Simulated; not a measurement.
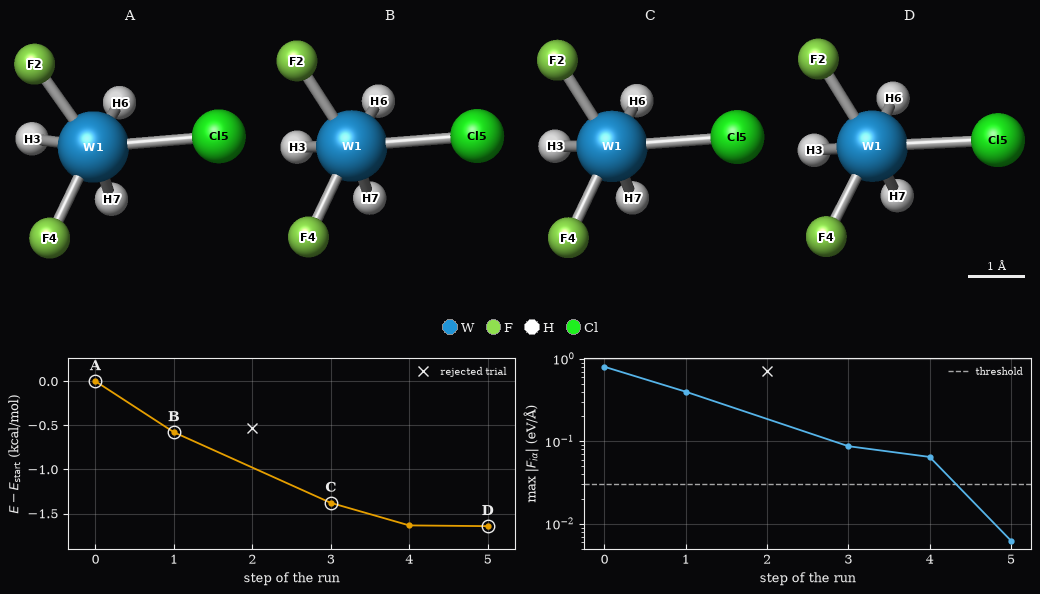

Frames of a relaxation of WH₃ClF₂, marked on the history of the run. The picture is a ball-and-stick view, seen face on.

The run was meant to prepare an end point of a later path (reaction) calculation, from a guessed geometry; whether the relaxed structure still is that end point isn't judged here.

Computed with an electronic-structure code, RKS PBE/def2-SVP.

Input
```yaml
crystal:
  periodic: [false, false, false]
  atoms:
    - { symbol: W, position_ang: [-0.140147, 0.281729, 0.379796] }
    - { symbol: F, position_ang: [0.605138, -0.151905, 2.03079] }
    - { symbol: H, position_ang: [1.442811, -0.254177, 0.066077] }
    - { symbol: F, position_ang: [0.306172, 2.010087, -0.225222] }
    - { symbol: Cl, position_ang: [-2.291137, -0.399094, -0.014723] }
    - { symbol: H, position_ang: [0.12213, -1.322913, -0.065307] }
    - { symbol: H, position_ang: [0.224633, -0.033727, -1.231911] }
basis:
  gaussian: { orbitals: def2-SVP }
hamiltonian:
  xc: pbe
relax:
  f_tol: 0.03
  max_steps: 50
output:
  orbitals: {}
```

Command:
```bash
dft run input.yaml --threads 2 --pin off --max-ram 3072MiB --backend cpu --events-out ev --progress --plain --runs-dir out
```

> Describe the path.

Over 4 accepted moves (5 points after the start) the energy falls by 1.64 kcal/mol. Largest force component: 0.8 eV/Å at the start, 0.0062 eV/Å at the end. The line search rejected the trial step at point 2 of the run, counted from 0. The atom that moves furthest after the best rigid fit is H3 (0.21 Å). By element the largest moves are H 0.21 Å, F 0.12 Å, Cl 0.07 Å, W 0.03 Å. Among the contacts that change: W1–H3 1.700 → 1.679 Å, W1–F2 1.863 → 1.884 Å, W1–Cl5 2.290 → 2.286 Å. Bond angles that change, for instance: F2–W1–H3 73.6° → 83.5°, H3–W1–F4 90.5° → 83.7°, Cl5–W1–H7 89.0° → 83.0°. From step 0 to 1: H3 moves most (0.19 Å), energy −0.58 kcal/mol. From step 1 to 3: H3 moves most (0.06 Å), energy −0.80 kcal/mol. From step 3 to 5: H7 moves most (0.10 Å), energy −0.26 kcal/mol.

Timing: the PBE/def2-SVP relaxation behind this (7 atoms in its input) needed 15 s of wall time on 2 threads of Arm Neoverse V1, with a peak memory of 0.13 GiB. The host was shared, so the time is rough. The program was a development build.
